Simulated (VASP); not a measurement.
# CoSi: structure and properties in VASP

Wanted: the relaxed cell of CoSi and its properties. The steps: relaxing cell and atoms (PBE + D3(BJ) + U), second relaxation, single point with fields (PBE + D3(BJ) + U), bands along the symmetry lines (PBE + D3(BJ) + U), density of states (PBE + D3(BJ) + U), vibrations at Γ (PBE + D3(BJ) + U), independent-particle dielectric function (PBE + D3(BJ) + U), volume scan with PBE + D3(BJ) + U, fit for PBE + D3(BJ) + U and self-consistent run (PBE + D3(BJ) + U), changed input. The start is a computed cell from the Materials Project.

Method: PBE with D3(BJ), DFT+U (Co d 3 eV), spin-polarised from a ferromagnetic start; plane waves and PAW (Co, Si), in VASP 6.6.1.

## (1) Starting point

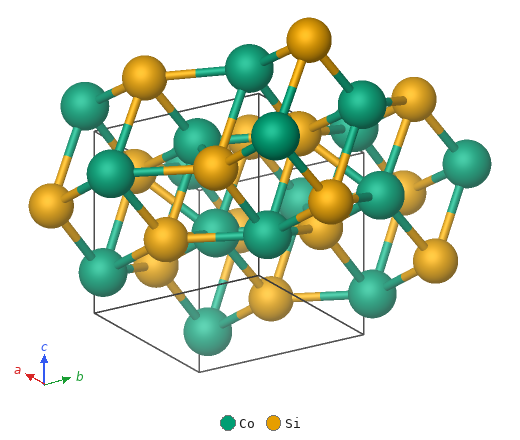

The starting structure, seen from a free direction (cobalt teal, silicon orange). 2×2×1 cells are drawn.

## (2) Relaxing cell and atoms (PBE + D3(BJ) + U)

Properties are meant for the cell that this level of theory prefers, so cell and atoms are relaxed first (ISIF = 3) until forces and stress are small; EDIFFG sets the threshold. PBE, the usual starting point, adds the gradient of the density. A dispersion term adds the long-range attraction that semilocal functionals lack. D3 with Becke-Johnson damping keeps a finite attraction at short range. A Hubbard U penalises fractional filling of the localised shell, which semilocal functionals favour.

INCAR reads:

```
SYSTEM = CoSi
PREC = Accurate
ENCUT = 400
EDIFF = 1E-06
NELM = 100
ISMEAR = 0
SIGMA = 0.05
LREAL = .FALSE.
ALGO = Normal
GGA = PE
IVDW = 12
NBANDS = 43
ISPIN = 2
MAGMOM = 2 2 2 2 0 0 0 0
LDAU = .TRUE.
LDAUTYPE = 2
LDAUL = 2 -1
LDAUU = 3 0
LDAUJ = 0 0
LDAUPRINT = 1
LASPH = .TRUE.
LMAXMIX = 4
LORBIT = 11
LWAVE = .FALSE.
LCHARG = .FALSE.
KPAR = 4
IBRION = 2
NSW = 60
ISIF = 3
EDIFFG = -0.01
```

POSCAR reads:

```
CoSi
1.0
    4.3831181000      0.0000000000      0.0000000000
    0.0000000000      4.3831181000      0.0000000000
    0.0000000000      0.0000000000      4.3831181000
Co Si
4 4
Direct
    0.8540967100      0.6459032900      0.3540967100
    0.6459032900      0.3540967100      0.8540967100
    0.3540967100      0.8540967100      0.6459032900
    0.1459032900      0.1459032900      0.1459032900
    0.1565392900      0.3434607100      0.6565392900
    0.3434607100      0.6565392900      0.1565392900
    0.6565392900      0.1565392900      0.3434607100
    0.8434607100      0.8434607100      0.8434607100
```

KPOINTS reads:

```
Automatic mesh
0
Gamma
6 6 6
0 0 0
```

PAW data sets: Co and Si (PBE family, release 64).

Command:

```sh
$ mpirun -np 4 vasp_std
```

Log:

```text
[banner, memory and clock lines left out]
running    4 mpi-ranks, on    1 nodes
 distrk:  each k-point on    1 cores,    4 groups
 distr:  one band on    1 cores,    1 groups

 POSCAR found type information on POSCAR CoSi
 POSCAR found :  2 types and       8 ions
 LDA part: xc-table for (Slater+PW92), standard interpolation
 POSCAR, INCAR and KPOINTS ok, starting setup
 FFT: planning ... GRIDC
 FFT: planning ... GRID_SOFT
 FFT: planning ... GRID
 WAVECAR not read
 entering main loop
       N       E                     dE             d eps       ncg     rms          rms(c)
DAV:   1     0.329631171679E+03    0.32963E+03   -0.17728E+04  4128   0.115E+03
DAV:   2    -0.187092313866E+02   -0.34834E+03   -0.32302E+03  4137   0.287E+02
DAV:   3    -0.461050953552E+02   -0.27396E+02   -0.25812E+02  4721   0.959E+01
DAV:   4    -0.468709213740E+02   -0.76583E+00   -0.76136E+00  4911   0.156E+01
DAV:   5    -0.468954599600E+02   -0.24539E-01   -0.24528E-01  5252   0.252E+00    0.296E+01
DAV:   6    -0.516467935768E+02   -0.47513E+01   -0.45999E+01  4907   0.101E+02    0.242E+01
DAV:   7    -0.438858406225E+02    0.77610E+01   -0.24794E+01  4757   0.757E+01    0.739E+00
DAV:   8    -0.439043238583E+02   -0.18483E-01   -0.16686E+00  4681   0.614E+00    0.332E+00
DAV:   9    -0.439377034911E+02   -0.33380E-01   -0.10209E-01  6054   0.360E+00    0.225E+00
DAV:  10    -0.439889374778E+02   -0.51234E-01   -0.33324E-02  6060   0.164E+00    0.179E+00
DAV:  11    -0.440629091797E+02   -0.73972E-01   -0.49627E-02  6563   0.334E+00    0.772E-01
DAV:  12    -0.440746578336E+02   -0.11749E-01   -0.55189E-02  6416   0.274E+00    0.365E-01
DAV:  13    -0.440785395867E+02   -0.38818E-02   -0.16521E-02  4900   0.141E+00    0.200E-01
DAV:  14    -0.440786056598E+02   -0.66073E-04   -0.81673E-04  4863   0.357E-01    0.159E-01
DAV:  15    -0.440790364461E+02   -0.43079E-03   -0.41519E-04  6165   0.330E-01    0.452E-02
DAV:  16    -0.440790648967E+02   -0.28451E-04   -0.24441E-04  6303   0.163E-01    0.437E-02
DAV:  17    -0.440790954840E+02   -0.30587E-04   -0.64910E-05  5051   0.827E-02    0.234E-02
DAV:  18    -0.440791053232E+02   -0.98392E-05   -0.12812E-05  5197   0.351E-02    0.119E-02
DAV:  19    -0.440791076701E+02   -0.23469E-05   -0.48037E-06  3983   0.212E-02    0.337E-03
DAV:  20    -0.440791078837E+02   -0.21363E-06   -0.17129E-06  2674   0.983E-03
   1 F= -.48149217E+02 E0= -.48148507E+02  d E =-.481492E+02  mag=    -0.0005
 curvature:   0.00 expect dE= 0.000E+00 dE for cont linesearch  0.000E+00
 trial: gam= 0.00000 g(F)=  0.121E-02 g(S)=  0.304E+00 ort = 0.000E+00 (trialstep = 0.100E+01)
 search vector abs. value=  0.305E+00
 bond charge predicted
       N       E                     dE             d eps       ncg     rms          rms(c)
DAV:   1    -0.469823878145E+02   -0.29033E+01   -0.34115E+01  4669   0.664E+01    0.182E+01
DAV:   2    -0.482000569738E+02   -0.12177E+01   -0.25084E+01  4818   0.786E+01    0.151E+01
DAV:   3    -0.438153641754E+02    0.43847E+01   -0.11956E+01  4716   0.530E+01    0.335E+00
DAV:   4    -0.437331928977E+02    0.82171E-01   -0.57460E-01  5068   0.431E+00    0.161E+00
DAV:   5    -0.436989504694E+02    0.34242E-01   -0.30581E-02  6432   0.229E+00    0.523E-01
DAV:   6    -0.436965602521E+02    0.23902E-02   -0.92121E-03  4383   0.641E-01    0.107E-01
DAV:   7    -0.436965608420E+02   -0.58995E-06   -0.41741E-04  4872   0.108E-01    0.757E-02
DAV:   8    -0.436965625391E+02   -0.16971E-05   -0.82874E-05  5245   0.574E-02    0.286E-02
DAV:   9    -0.436965619091E+02    0.63001E-06   -0.15579E-05  5857   0.414E-02    0.195E-02
DAV:  10    -0.436965616108E+02    0.29827E-06   -0.13092E-06  2624   0.807E-03
   2 F= -.48094470E+02 E0= -.48093796E+02  d E =0.547471E-01  mag=     0.0000
[...]
3 F= -.48217426E+02 E0= -.48216735E+02  d E =-.682092E-01  mag=     0.0000
[...]
4 F= -.48217441E+02 E0= -.48216750E+02  d E =-.682241E-01  mag=     0.0000
 curvature:  -0.20 expect dE=-0.868E-05 dE for cont linesearch -0.508E-06
 ZBRENT: accuracy reached
 trial: gam= 0.00304 g(F)=  0.422E-04 g(S)=  0.155E-05 ort =-0.884E-03 (trialstep = 0.888E+00)
 search vector abs. value=  0.412E-04
 bond charge predicted
       N       E                     dE             d eps       ncg     rms          rms(c)
DAV:   1    -0.440069311929E+02    0.19997E-03   -0.23180E-03  4164   0.204E-01    0.140E-02
DAV:   2    -0.440069353851E+02   -0.41921E-05   -0.49619E-05  6362   0.618E-02    0.129E-02
DAV:   3    -0.440069333615E+02    0.20236E-05   -0.10598E-05  4556   0.440E-02    0.562E-03
DAV:   4    -0.440069329378E+02    0.42374E-06   -0.66465E-07  2286   0.104E-02
   5 F= -.48217467E+02 E0= -.48216777E+02  d E =-.252225E-04  mag=    -0.0000
 trial-energy change:   -0.000025  1 .order   -0.000026   -0.000036   -0.000015
 step:   1.5443(harm=  1.5443)  dis= 0.00051  next Energy=   -48.217473 (dE=-0.317E-04)
 reached required accuracy - stopping structural energy minimisation
```

Wall time 2.8 min (4 MPI ranks of AMD EPYC 7R43, shared host); peak memory 0.92 GiB.

The logs omit lines about the potential files and the build; timing stands in the text.

(Part 1 of 12 ends here.)

[Lines on the potential files, build, host, timing and source positions are cut from VASP's logs without a mark.]

[Logs are printed without paths, hosts, clocks, repeated set-up lines and the standing remarks that a program may print on its own settings, such as how far it seeks lower states.]

[Hosts, paths, dates, database ids (printed as entryN), source tags and the programs' standing remarks are cut or masked in the printed files.]

[A measured line is paired with the nearest computed mode of its activity, which favours agreement.]

[In band tables of VASP the shares of atoms and orbitals are scaled to a sum of 1 inside the atoms' spheres.]
